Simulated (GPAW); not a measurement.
**Property calculation, with input and output: SiNH$_{2}$F$_{3}$**

The run: property calculation of SiNH$_{2}$F$_{3}$. Method and program: PBE/dzp, RKS, scalar-relativistic datasets (GPAW 26.7.0).

The geometry comes from this level: GFN2-xTB.

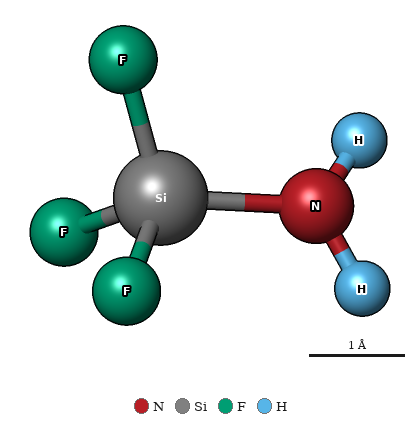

Figure 1. The input geometry (ball-and-stick view, seen at a tilt).

Key numbers:

```tsv
quantity	value
outcome	converged
energy relative to the program's reference atoms	−34.4510 eV
basis functions	75
largest force	1.686 eV/Å
HOMO	−6.89 eV
LUMO	0.63 eV
dipole moment	2.95 D
hardware	1 thread of Arm Neoverse V1, 24 GiB of memory available, shared host
wall time	7.5 s
peak memory	0.43 GiB
```

Notes:

On so coarse a grid the energy depends on the position of the molecule, which gives spurious forces.

The input (calc.py):
```python
import numpy as np
from ase import Atoms
from ase.units import Debye
from gpaw import GPAW

system = Atoms('NSiFFFHH',
    positions=[[ -0.288530,   0.778120,   0.690660],
               [  0.215580,  -0.456160,  -0.347060],
               [ -0.644900,  -0.740120,  -1.651470],
               [  0.234700,  -1.841650,   0.413020],
               [  1.666900,  -0.150170,  -0.891370],
               [ -1.081730,   0.665430,   1.297960],
               [ -0.102020,   1.744550,   0.488270]])
system.center(vacuum=4.5)

calc = GPAW(mode='lcao',
            basis='dzp',
            h=0.22,
            xc='PBE',
            maxiter=100,
            symmetry='off',
            txt='-')
system.calc = calc

energy = system.get_potential_energy()
print(f'Energy: {energy:.5f} eV')
forces = system.get_forces()
print('Forces (eV/Ang)')
for symbol, f in zip(system.symbols, forces):
    print(f'{symbol:2} {f[0]:9.4f} {f[1]:9.4f} {f[2]:9.4f}')
dipole = system.get_dipole_moment() / Debye
print(f'Dipole = {np.linalg.norm(dipole):.3f} D')
homo, lumo = calc.get_homo_lumo()
print(f'HOMO                    {homo:.3f} eV')
print(f'LUMO = {lumo:.3f} eV')
print(f'Gap                     {lumo - homo:.3f} eV')
```

Run as:
```bash
OMP_NUM_THREADS=1 python calc.py
```

What the program printed:
```
__  _  _
 | _ |_)|_||  |
 |__||  | ||/\| - 26.7.0

units:  Angstrom and eV
cores:  1
OpenMP: False

Versions:
  Python: 3.12.14
  ASE:    3.29.0
  Numpy:  2.5.5
  Scipy:  1.18.1
  Libxc:  7.0.0

        _gpaw.cpython-312-aarch64-linux-gnu.so

Input parameters:
  mode=LCAO(),
  basis={'default': 'dzp'},
  h=0.22,
  maxiter=100,
  symmetry=Symmetry(point_group=False, time_reversal=False),
  xc=XC(name='PBE')
         .----------------------------.
        /|                            |
       / |                            |
      /  |                            |
     /   |                            |
    /    |                            |
   /     |                            |
  /      |                            |
 *       |                            |
 |       |       H                    |
 |       |         NH                 |
 |       |                            |
 |       |        FSi  F              |
 |       |                            |
 |       |       F                    |
 |       .----------------------------.
 |      /                            /
 |     /                            /
 |    /                            /
 |   /                            /
 |  /                            /
 | /                            /
 |/                            /
 *----------------------------*

Atoms  # Å, Bohr magnetons
|   | symbol |        x |        y |        z |    initial magnetic moments |
|---|--------|----------|----------|----------|-----------------------------|
| 0 |      N | 5.293200 | 7.119770 | 6.842130 | ( 0.0000,  0.0000,  0.0000) |
| 1 |     Si | 5.797310 | 5.885490 | 5.804410 | ( 0.0000,  0.0000,  0.0000) |
| 2 |      F | 4.936830 | 5.601530 | 4.500000 | ( 0.0000,  0.0000,  0.0000) |
| 3 |      F | 5.816430 | 4.500000 | 6.564490 | ( 0.0000,  0.0000,  0.0000) |
| 4 |      F | 7.248630 | 6.191480 | 5.260100 | ( 0.0000,  0.0000,  0.0000) |
| 5 |      H | 4.500000 | 7.007080 | 7.449430 | ( 0.0000,  0.0000,  0.0000) |
| 6 |      H | 5.479710 | 8.086200 | 6.639740 | ( 0.0000,  0.0000,  0.0000) |

Unit cell  # Å
| periodic |         x |         y |         z |   lengths |    angles |
|----------|-----------|-----------|-----------|-----------|-----------|
|       no | 11.748630 |  0.000000 |  0.000000 | 11.748630 | 90.000000 |
|       no |  0.000000 | 12.586200 |  0.000000 | 12.586200 | 90.000000 |
|       no |  0.000000 |  0.000000 | 11.949430 | 11.949430 | 90.000000 |

Number of symmetries: 1
Symmetry operations  # r_c * U_cc + t_c -> r_c
|   | kind |            matrix            |
|---|------|------------------------------|
| 0 |  E   |  1, 0, 0,  0, 1, 0,  0, 0, 1 |

BZ-sampling:
  Number of BZ points: 1
  Number of IBZ points: 1

  Monkhorst-Pack size: [1, 1, 1]
  Monkhorst-Pack shift: [0, 0, 0]

K-points  # in reciprocal-cell coordinates
|   |                                coordinates |     weight |
|---|--------------------------------------------|------------|
| 0 | (  0.00000000,   0.00000000,   0.00000000) | 1.00000000 |

basis functions: 75
Spin-components: 1 (collinear spins)
Bands:           22
Projectors:      31
Spin-degeneracy: 2
Datatype:        <class 'float'>

  Storage: CPU
  Wave functions: 13_200 bytes (13_200 per core)

Parallelization:
  kpt:    1
  domain: 1
  band:   1

Density:
  Valence electrons: 32.0
  Components: 1
  Grid points: [52 56 56]
  Charge: 0.0  # |e|

Potential:
  Grid points: [52 56 56]

species:
  N:
    name:    Nitrogen
    Z:       7.0
    valence: 5
    core:    2
    charge:  0.0  # [|e|]
    file:    N.PBE.gz
    compensation charges:
      type: gauss
      rc: 0.18  # [Å]
      lmax: 2
    cutoffs:
      filter: 1.11  # [Å]
      core: 0.96  # [Å]
    projectors
    | kind |    occ | energy [eV] | rcut [Å] |
    |------|--------|-------------|----------|
    |   2s |  2.000 |     -18.583 |    0.603 |
    |   2p |  3.000 |      -7.089 |    0.529 |
    |    s |        |       8.629 |    0.603 |
    |    p |        |      20.123 |    0.529 |
    |    d |        |       0.000 |    0.577 |

    LCAO basis set for N:
      Name: dzp
      File: N.dzp.basis.gz
      Number of radial functions: 5
      Number of spherical harmonics: 13
        l=0, rc=4.8594 Bohr: 2s-sz confined orbital
        l=1, rc=6.0625 Bohr: 2p-sz confined orbital
        l=0, rc=2.6094 Bohr: 2s-dz split-valence wave
        l=1, rc=3.2656 Bohr: 2p-dz split-valence wave
        l=2, rc=6.0625 Bohr: d-type Gaussian polarization
      Number of RI-basis functions 0

  Si:
    name:    Silicon
    Z:       14.0
    valence: 4
    core:    10
    charge:  0.0  # [|e|]
    file:    Si.PBE.gz
    compensation charges:
      type: gauss
      rc: 0.33  # [Å]
      lmax: 2
    cutoffs:
      filter: 1.86  # [Å]
      core: 2.06  # [Å]
    projectors
    | kind |    occ | energy [eV] | rcut [Å] |
    |------|--------|-------------|----------|
    |   3s |  2.000 |     -10.812 |    1.058 |
    |   3p |  2.000 |      -4.081 |    1.058 |
    |    s |        |      16.399 |    1.058 |
    |    p |        |      23.130 |    1.058 |
    |    d |        |       0.000 |    1.058 |

    LCAO basis set for Si:
      Name: dzp
      File: Si.dzp.basis.gz
      Number of radial functions: 5
      Number of spherical harmonics: 13
        l=0, rc=6.8594 Bohr: 3s-sz confined orbital
        l=1, rc=9.0625 Bohr: 3p-sz confined orbital
        l=0, rc=3.8906 Bohr: 3s-dz split-valence wave
        l=1, rc=5.2344 Bohr: 3p-dz split-valence wave
        l=2, rc=9.0625 Bohr: d-type Gaussian polarization
      Number of RI-basis functions 0

  F:
    name:    Fluorine
    Z:       9.0
    valence: 7
    core:    2
    charge:  0.0  # [|e|]
    file:    F.PBE.gz
    compensation charges:
      type: gauss
      rc: 0.20  # [Å]
      lmax: 2
    cutoffs:
      filter: 1.14  # [Å]
      core: 0.74  # [Å]
    projectors
    | kind |    occ | energy [eV] | rcut [Å] |
    |------|--------|-------------|----------|
    |   2s |  2.000 |     -29.898 |    0.635 |
    |   2p |  5.000 |     -11.110 |    0.635 |
    |    s |        |      -2.687 |    0.635 |
    |    p |        |      16.102 |    0.635 |
    |    d |        |       0.000 |    0.635 |

    LCAO basis set for F:
      Name: dzp
      File: F.dzp.basis.gz
      Number of radial functions: 5
      Number of spherical harmonics: 13
        l=0, rc=3.8594 Bohr: 2s-sz confined orbital
        l=1, rc=4.8750 Bohr: 2p-sz confined orbital
        l=0, rc=2.0156 Bohr: 2s-dz split-valence wave
        l=1, rc=2.6094 Bohr: 2p-dz split-valence wave
        l=2, rc=4.8750 Bohr: d-type Gaussian polarization
      Number of RI-basis functions 0

  H:
    name:    Hydrogen
    Z:       1.0
    valence: 1
    core:    0
    charge:  0.0  # [|e|]
    file:    H.PBE.gz
    compensation charges:
      type: gauss
      rc: 0.15  # [Å]
      lmax: 2
    cutoffs:
      filter: 0.85  # [Å]
      core: 0.53  # [Å]
    projectors
    | kind |    occ | energy [eV] | rcut [Å] |
    |------|--------|-------------|----------|
    |   1s |  1.000 |      -6.494 |    0.476 |
    |    s |        |      20.717 |    0.476 |
    |    p |        |       0.000 |    0.476 |

    LCAO basis set for H:
      Name: dzp
      File: H.dzp.basis.gz
      Number of radial functions: 3
      Number of spherical harmonics: 5
        l=0, rc=6.4219 Bohr: 1s-sz confined orbital
        l=0, rc=3.6094 Bohr: 1s-dz split-valence wave
        l=1, rc=6.4219 Bohr: p-type Gaussian polarization
      Number of RI-basis functions 0

Reference energy: -17535.288435  # eV

eigensolver:
  <gpaw.new.lcao.eigensolver.LCAOEigensolver object at 0xf415bac7ac00>
density mixing:
  MSR1-Mixer
  Pratt-step length: 0.05
  Maximum mixing coefficient: 0.75
  Old densities: 10
  SVD Regularization: 0.005
  Good broyden scale: 1.0
  Trust region scale: 1.0
  Backstep threshold: 4.0
  History deletion threshold: 6.0
  Fourier metric: weight=20.0, sigma=0.015

occupation numbers:
  # Zero width

FastPoissonSolver using
    Stencil: 6*3+1=19 point O(h^6) finite-difference Laplacian
    FFT axes: []
    FST axes: [np.int64(0), np.int64(1), np.int64(2)]

xc functional:
  name: PBE with 2 nearest neighbor stencil
interpolation: tri-quintic # 5. degree polynomial

         .----------------------------.
        /|                            |
       / |                            |
      /  |                            |
     /   |                            |
    /    |                            |
   /     |                            |
  /      |                            |
 *       |                            |
 |       |       H                    |
 |       |         NH                 |
 |       |                            |
 |       |        FSi  F              |
 |       |                            |
 |       |       F                    |
 |       .----------------------------.
 |      /                            /
 |     /                            /
 |    /                            /
 |   /                            /
 |  /                            /
 | /                            /
 |/                            /
 *----------------------------*

Atoms  # Å, Bohr magnetons
|   | symbol |        x |        y |        z |    initial magnetic moments |
|---|--------|----------|----------|----------|-----------------------------|
| 0 |      N | 5.293200 | 7.119770 | 6.842130 | ( 0.0000,  0.0000,  0.0000) |
| 1 |     Si | 5.797310 | 5.885490 | 5.804410 | ( 0.0000,  0.0000,  0.0000) |
| 2 |      F | 4.936830 | 5.601530 | 4.500000 | ( 0.0000,  0.0000,  0.0000) |
| 3 |      F | 5.816430 | 4.500000 | 6.564490 | ( 0.0000,  0.0000,  0.0000) |
| 4 |      F | 7.248630 | 6.191480 | 5.260100 | ( 0.0000,  0.0000,  0.0000) |
| 5 |      H | 4.500000 | 7.007080 | 7.449430 | ( 0.0000,  0.0000,  0.0000) |
| 6 |      H | 5.479710 | 8.086200 | 6.639740 | ( 0.0000,  0.0000,  0.0000) |

Unit cell  # Å
| periodic |         x |         y |         z |   lengths |    angles |
|----------|-----------|-----------|-----------|-----------|-----------|
|       no | 11.748630 |  0.000000 |  0.000000 | 11.748630 | 90.000000 |
|       no |  0.000000 | 12.586200 |  0.000000 | 12.586200 | 90.000000 |
|       no |  0.000000 |  0.000000 | 11.949430 | 11.949430 | 90.000000 |

Number of symmetries: 1
Symmetry operations  # r_c * U_cc + t_c -> r_c
|   | kind |            matrix            |
|---|------|------------------------------|
| 0 |  E   |  1, 0, 0,  0, 1, 0,  0, 0, 1 |

BZ-sampling:
  Number of BZ points: 1
  Number of IBZ points: 1

  Monkhorst-Pack size: [1, 1, 1]
  Monkhorst-Pack shift: [0, 0, 0]

K-points  # in reciprocal-cell coordinates
|   |                                coordinates |     weight |
|---|--------------------------------------------|------------|
| 0 | (  0.00000000,   0.00000000,   0.00000000) | 1.00000000 |

basis functions: 75
Spin-components: 1 (collinear spins)
Bands:           22
Projectors:      31
Spin-degeneracy: 2
Datatype:        <class 'float'>

  Storage: CPU
  Wave functions: 13_200 bytes (13_200 per core)

Parallelization:
  kpt:    1
  domain: 1
  band:   1

Density:
  Valence electrons: 32.0
  Components: 1
  Grid points: [52 56 56]
  Charge: 0.0  # |e|

Potential:
  Grid points: [52 56 56]

species:
  N:
    name:    Nitrogen
    Z:       7.0
    valence: 5
    core:    2
    charge:  0.0  # [|e|]
    file:    N.PBE.gz
    compensation charges:
      type: gauss
      rc: 0.18  # [Å]
      lmax: 2
    cutoffs:
      filter: 1.11  # [Å]
      core: 0.96  # [Å]
    projectors
    | kind |    occ | energy [eV] | rcut [Å] |
    |------|--------|-------------|----------|
    |   2s |  2.000 |     -18.583 |    0.603 |
    |   2p |  3.000 |      -7.089 |    0.529 |
    |    s |        |       8.629 |    0.603 |
    |    p |        |      20.123 |    0.529 |
    |    d |        |       0.000 |    0.577 |

    LCAO basis set for N:
      Name: dzp
      File: N.dzp.basis.gz
      Number of radial functions: 5
      Number of spherical harmonics: 13
        l=0, rc=4.8594 Bohr: 2s-sz confined orbital
        l=1, rc=6.0625 Bohr: 2p-sz confined orbital
        l=0, rc=2.6094 Bohr: 2s-dz split-valence wave
        l=1, rc=3.2656 Bohr: 2p-dz split-valence wave
        l=2, rc=6.0625 Bohr: d-type Gaussian polarization
      Number of RI-basis functions 0

  Si:
    name:    Silicon
    Z:       14.0
    valence: 4
    core:    10
    charge:  0.0  # [|e|]
    file:    Si.PBE.gz
    compensation charges:
      type: gauss
      rc: 0.33  # [Å]
      lmax: 2
    cutoffs:
      filter: 1.86  # [Å]
      core: 2.06  # [Å]
    projectors
    | kind |    occ | energy [eV] | rcut [Å] |
    |------|--------|-------------|----------|
    |   3s |  2.000 |     -10.812 |    1.058 |
    |   3p |  2.000 |      -4.081 |    1.058 |
    |    s |        |      16.399 |    1.058 |
    |    p |        |      23.130 |    1.058 |
    |    d |        |       0.000 |    1.058 |

    LCAO basis set for Si:
      Name: dzp
      File: Si.dzp.basis.gz
      Number of radial functions: 5
      Number of spherical harmonics: 13
        l=0, rc=6.8594 Bohr: 3s-sz confined orbital
        l=1, rc=9.0625 Bohr: 3p-sz confined orbital
        l=0, rc=3.8906 Bohr: 3s-dz split-valence wave
        l=1, rc=5.2344 Bohr: 3p-dz split-valence wave
        l=2, rc=9.0625 Bohr: d-type Gaussian polarization
      Number of RI-basis functions 0

  F:
    name:    Fluorine
    Z:       9.0
    valence: 7
    core:    2
    charge:  0.0  # [|e|]
    file:    F.PBE.gz
    compensation charges:
      type: gauss
      rc: 0.20  # [Å]
      lmax: 2
    cutoffs:
      filter: 1.14  # [Å]
      core: 0.74  # [Å]
    projectors
    | kind |    occ | energy [eV] | rcut [Å] |
    |------|--------|-------------|----------|
    |   2s |  2.000 |     -29.898 |    0.635 |
    |   2p |  5.000 |     -11.110 |    0.635 |
    |    s |        |      -2.687 |    0.635 |
    |    p |        |      16.102 |    0.635 |
    |    d |        |       0.000 |    0.635 |

    LCAO basis set for F:
      Name: dzp
      File: F.dzp.basis.gz
      Number of radial functions: 5
      Number of spherical harmonics: 13
        l=0, rc=3.8594 Bohr: 2s-sz confined orbital
        l=1, rc=4.8750 Bohr: 2p-sz confined orbital
        l=0, rc=2.0156 Bohr: 2s-dz split-valence wave
        l=1, rc=2.6094 Bohr: 2p-dz split-valence wave
        l=2, rc=4.8750 Bohr: d-type Gaussian polarization
      Number of RI-basis functions 0

  H:
    name:    Hydrogen
    Z:       1.0
    valence: 1
    core:    0
    charge:  0.0  # [|e|]
    file:    H.PBE.gz
    compensation charges:
      type: gauss
      rc: 0.15  # [Å]
      lmax: 2
    cutoffs:
      filter: 0.85  # [Å]
      core: 0.53  # [Å]
    projectors
    | kind |    occ | energy [eV] | rcut [Å] |
    |------|--------|-------------|----------|
    |   1s |  1.000 |      -6.494 |    0.476 |
    |    s |        |      20.717 |    0.476 |
    |    p |        |       0.000 |    0.476 |

    LCAO basis set for H:
      Name: dzp
      File: H.dzp.basis.gz
      Number of radial functions: 3
      Number of spherical harmonics: 5
        l=0, rc=6.4219 Bohr: 1s-sz confined orbital
        l=0, rc=3.6094 Bohr: 1s-dz split-valence wave
        l=1, rc=6.4219 Bohr: p-type Gaussian polarization
      Number of RI-basis functions 0

Reference energy: -17535.288435  # eV

eigensolver:
  <gpaw.new.lcao.eigensolver.LCAOEigensolver object at 0xf415b8b5f1a0>
density mixing:
  MSR1-Mixer
  Pratt-step length: 0.05
  Maximum mixing coefficient: 0.75
  Old densities: 10
  SVD Regularization: 0.005
  Good broyden scale: 1.0
  Trust region scale: 1.0
  Backstep threshold: 4.0
  History deletion threshold: 6.0
  Fourier metric: weight=20.0, sigma=0.015

occupation numbers:
  # Zero width

FastPoissonSolver using
    Stencil: 6*3+1=19 point O(h^6) finite-difference Laplacian
    FFT axes: []
    FST axes: [np.int64(0), np.int64(1), np.int64(2)]

xc functional:
  name: PBE with 2 nearest neighbor stencil
interpolation: tri-quintic # 5. degree polynomial

Initialization done in: 3.035 s

convergence criteria:
- Maximum [total energy] change in last 3 cyles: 0.0005 eV / valence electron
- Maximum integral of absolute [dens]ity change: 0.0001 electrons / valence electron
- Maximum integral of absolute [eigenst]ate change: 4e-08 eV^2 / valence electron
maximum number of iterations: 100

SCF iterations
|iter     |     time |      energy | eigst |  dens |
|---------|----------|-------------|-------|-------|
|iter:   1| 00:00:03 |  -36.702120 |      c|       |
|iter:   2| 00:00:04 |  -36.150163 |      c| -0.92 |
|iter:   3| 00:00:04 |  -34.443915 |      c| -0.96 |
|iter:   4| 00:00:05 |  -34.449246 |      c| -1.53 |
|iter:   5| 00:00:05 |  -34.451144c|      c| -1.87 |
|iter:   6| 00:00:06 |  -34.451013c|      c| -3.04 |
|iter:   7| 00:00:06 |  -34.451008c|      c| -3.46 |
|iter:   8| 00:00:07 |  -34.451008c|      c| -3.89 |
|iter:   9| 00:00:07 |  -34.451008c|      c| -4.72c|

Converged in 9 steps
SCF loop duration: 3.568 s (0.396 s/step)
Energy contributions relative to reference atoms: (reference = -17535.288435)

Energy contributions:
  Kinetic:          45.835605
  Coulomb:         -43.618202
  Zero:              2.480873
  External:          0.000000
  Xc:              -39.149284
  Entropy:           0.000000
  Spinorbit:         0.000000
  ----------------------------
  Free energy:     -34.451008
  Extrapolated:    -34.451008

dipole moment: (-0.270010, 0.466264, 0.296674)  # |e|*Ang

Fermi level: -3.126
Eigenvalues  # (at kpt = [0.000, 0.000, 0.000])
| band index |      eig [eV] | occ [0-2] |
|------------|---------------|-----------|
|          0 |       -30.377 |     2.000 |
|        ... |               |           |
|          8 |       -11.852 |     2.000 |
|          9 |       -10.509 |     2.000 |
|         10 |       -10.491 |     2.000 |
|         11 |       -10.139 |     2.000 |
|         12 |        -9.830 |     2.000 |
|         13 |        -9.767 |     2.000 |
|         14 |        -9.334 |     2.000 |
|         15 |        -6.886 |     2.000 |
|         16 |         0.633 |     0.000 |
|         17 |         1.466 |     0.000 |
|         18 |         2.509 |     0.000 |
|         19 |         2.583 |     0.000 |
|         20 |         2.931 |     0.000 |
|         21 |         4.455 |     0.000 |

Gap: 7.518 eV
Transition (v -> c):
  (s=0, k=0, n=15, [0.00, 0.00, 0.00]) -> (s=0, k=0, n=16, [0.00, 0.00, 0.00])
No difference between direct/indirect transitions
vacuum-level: 0.000  # V
Energy: -34.45101 eV

Forces  # eV/Ang
|        x |        y |        z |
|----------|----------|----------|
|  0.44755 | -0.65911 | -0.26901 |  # N    0
| -0.46587 |  0.82406 |  0.58583 |  # Si   1
| -1.10957 | -0.18215 | -1.11253 |  # F    2
| -0.40599 | -1.18439 |  0.84783 |  # F    3
|  1.53815 |  0.41994 | -0.54723 |  # F    4
| -0.90376 | -0.14276 |  0.57597 |  # H    5
|  0.20226 |  1.00219 | -0.31836 |  # H    6

Force computation time: 0.137  # s
Forces (eV/Ang)
N     0.4475   -0.6591   -0.2690
Si   -0.4659    0.8241    0.5858
F    -1.1096   -0.1822   -1.1125
F    -0.4060   -1.1844    0.8478
F     1.5382    0.4199   -0.5472
H    -0.9038   -0.1428    0.5760
H     0.2023    1.0022   -0.3184
Dipole = 2.954 D
HOMO                    -6.886 eV
LUMO = 0.633 eV
Gap                     7.518 eV
```

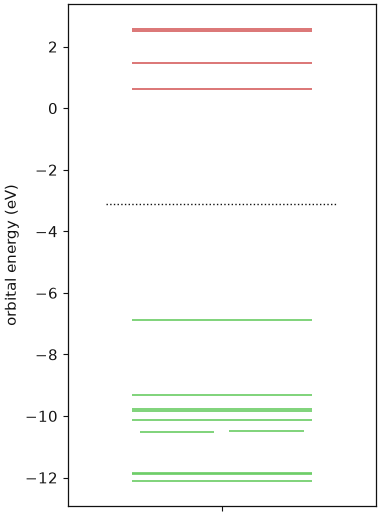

Figure 2. Orbital energies near the frontier; the dotted line parts filled from empty levels, and levels within 0.02 eV of each other stand side by side. Highest filled −6.89 eV, lowest empty 0.63 eV, 7.52 eV apart.
